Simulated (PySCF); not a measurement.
## C4H12F2O2Si3: NMR shielding calculation

The run: NMR shielding calculation of C4H12F2O2Si3. Method and program: GIAO PBE0/6-31G* NMR shielding, non-relativistic, gas phase (PySCF 2.14.0).

The geometry comes from this level: GFN2-xTB. Figures and captions count atoms from 1; the log counts them from 0 in places.

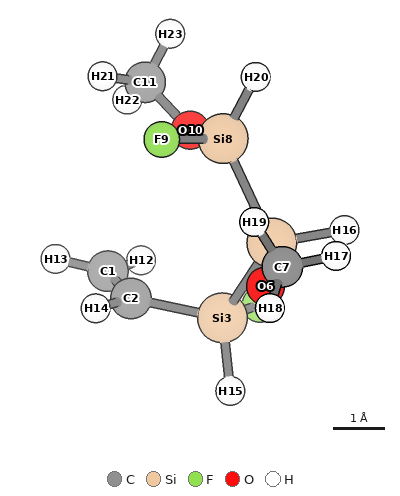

Fig. 1: The structure (ball-and-stick view, seen at a tilt; atoms are numbered from 1 in the order of the input).

**Input file**
```
{"job": {"xc": "PBE0", "basis": "6-31G*", "kind": "nmr", "pop": false}, "charge": 0, "multiplicity": 1}
C     -1.763428    -2.171525    -1.582399
C     -1.831308    -0.854867    -1.452573
Si    -2.246027     0.020834     0.164749
F     -2.685770    -1.157285     1.196317
Si    -0.395680     0.991535     1.144481
O     -0.577545     2.518518     0.601781
C      0.278173     3.607691     0.764286
Si     1.664929     0.138837     0.592913
F      2.238583     0.806718    -0.783005
O      1.270902    -1.391309     0.261364
C      2.020048    -2.417649    -0.320002
H     -1.986758    -2.824632    -0.754823
H     -1.492066    -2.657028    -2.508242
H     -1.594510    -0.240647    -2.313269
H     -3.516122     0.738256    -0.000487
H     -0.425594     1.035232     2.631211
H      0.387716     3.854502     1.822332
H     -0.151832     4.459910     0.238065
H      1.264969     3.387060     0.351268
H      2.905086     0.260985     1.372522
H      2.504947    -2.071991    -1.234636
H      1.340615    -3.236648    -0.556085
H      2.785920    -2.769514     0.374309
```

The first line tells a small driver script what to run in PySCF; the rest is the geometry in Å.

Run as:
```bash
OMP_NUM_THREADS=1 python <driver script> task.json out
```

**Log**
```
coarse grid: 21000 points
cycle   1  E = -1377.2588421767  dE =  1.231e+00  |g| = 1.157e+00  |ddm| = 4.342e+00
cycle   2  E = -1376.8819121974  dE =  3.769e-01  |g| = 1.840e+00  |ddm| = 2.718e+00
cycle   3  E = -1377.5085008688  dE = -6.266e-01  |g| = 1.094e-01  |ddm| = 1.814e+00
cycle   4  E = -1377.5103335222  dE = -1.833e-03  |g| = 6.512e-02  |ddm| = 1.603e-01
cycle   5  E = -1377.5112331102  dE = -8.996e-04  |g| = 1.445e-02  |ddm| = 6.884e-02
cycle   6  E = -1377.5112724567  dE = -3.935e-05  |g| = 4.373e-03  |ddm| = 1.575e-02
cycle   7  E = -1377.5112772205  dE = -4.764e-06  |g| = 8.742e-04  |ddm| = 4.836e-03
final grid: 190704 points
cycle   8  E = -1377.4202616116  dE = -2.155e-05  |g| = 1.135e-02  |ddm| = 2.165e-02
cycle   9  E = -1377.4202421971  dE =  1.941e-05  |g| = 1.521e-02  |ddm| = 2.015e-02
cycle  10  E = -1377.4202894633  dE = -4.727e-05  |g| = 1.620e-03  |ddm| = 1.202e-02
cycle  11  E = -1377.4202900689  dE = -6.056e-07  |g| = 1.607e-04  |ddm| = 1.623e-03
cycle  12  E = -1377.4202900730  dE = -4.086e-09  |g| = 9.704e-05  |ddm| = 2.260e-04
cycle  13  E = -1377.4202900749  dE = -1.913e-09  |g| = 3.267e-05  |ddm| = 1.014e-04
cycle  14  E = -1377.4202900752  dE = -2.797e-10  |g| = 6.171e-06  |ddm| = 3.832e-05
```

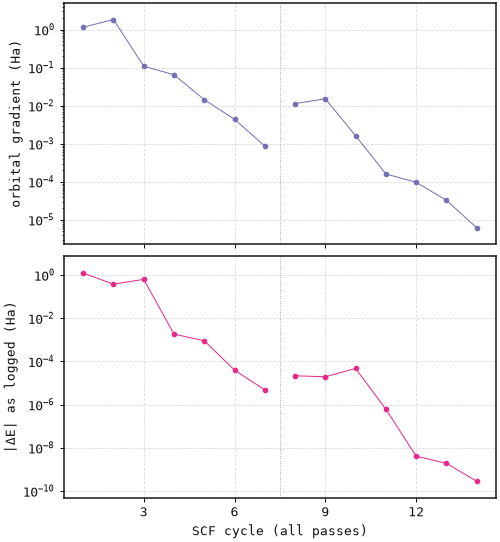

Fig. 2: Convergence of the self-consistent field: orbital gradient and size of the energy change against the SCF cycle. The dotted line marks the change from a coarse to the final integration grid. The first 7 cycles use a coarse grid, the final grid takes over at cycle 8, and the field converges after 14 cycles in all.

```
converged SCF energy = -1377.4202900752

GIAO shielding tensors (ppm)
atom      isotropic    diamagn.    paramagn.     s11        s22        s33       span
  0 C       67.734     257.153    -189.419    -45.358     63.107    185.453    230.811
  1 C       68.107     260.392    -192.285    -32.896     62.372    174.845    207.741
  2 Si     383.758     880.864    -497.105    334.468    358.581    458.225    123.757
  3 F      411.455     468.677     -57.221    368.173    420.039    446.154     77.981
  4 Si     411.920     884.094    -472.174    354.643    365.851    515.266    160.623
  5 O      363.883     395.334     -31.452    322.699    372.747    396.201     73.501
  6 C      143.110     243.640    -100.529    115.911    119.716    193.704     77.794
  7 Si     398.930     883.167    -484.237    379.701    386.698    430.391     50.689
  8 F      336.354     474.051    -137.697    265.399    340.387    403.276    137.877
  9 O      295.492     401.328    -105.836    223.551    298.302    364.623    141.072
 10 C      145.662     242.310     -96.648    117.541    126.626    192.818     75.277
 11 H       26.080      32.538      -6.458     22.115     25.913     30.212      8.097
 12 H       25.878      30.345      -4.468     22.325     26.421     28.887      6.561
 13 H       26.027      32.740      -6.712     23.710     26.569     27.803      4.093
 14 H       26.073      28.764      -2.691     22.869     24.564     30.786      7.916
 15 H       26.777      31.613      -4.836     23.681     25.930     30.719      7.037
 16 H       29.009      28.131       0.877     25.302     26.599     35.125      9.822
 17 H       28.689      28.599       0.090     24.429     26.485     35.154     10.724
 18 H       28.947      29.517      -0.571     24.196     28.446     34.198     10.002
 19 H       26.153      30.303      -4.150     23.067     23.315     32.077      9.010
 20 H       28.356      29.399      -1.043     23.999     26.513     34.556     10.557
 21 H       28.650      30.056      -1.405     23.913     27.884     34.153     10.240
 22 H       28.621      28.110       0.510     24.233     26.444     35.184     10.951
```

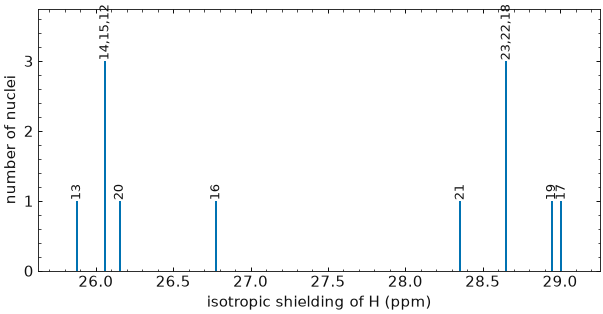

Fig. 3: Isotropic shieldings of the hydrogen nuclei in this fixed geometry, labelled by atom number; shielding grows to the right, so chemical shift grows to the left. The least shielded is H13 (25.9 ppm), the most shielded H17 (29.0 ppm).

**Summary**

```tsv
quantity	value
outcome	converged
total energy	−1377.420290 hartree
HOMO	−7.34 eV
LUMO	−1.04 eV
dipole moment	1.75 D
isotropic shielding, C	67.7 to 145.7 ppm
isotropic shielding, Si	383.8 to 411.9 ppm
isotropic shielding, F	336.4 to 411.5 ppm
isotropic shielding, O	295.5 to 363.9 ppm
isotropic shielding, H	25.9 to 29.0 ppm
hardware	1 CPU thread, shared host
wall time	2 min (CPU time 74 s; the host was busy)
peak memory	0.98 GiB
```

Hardware used: one thread of Intel Xeon Platinum 8488C. The machine was shared with other jobs.
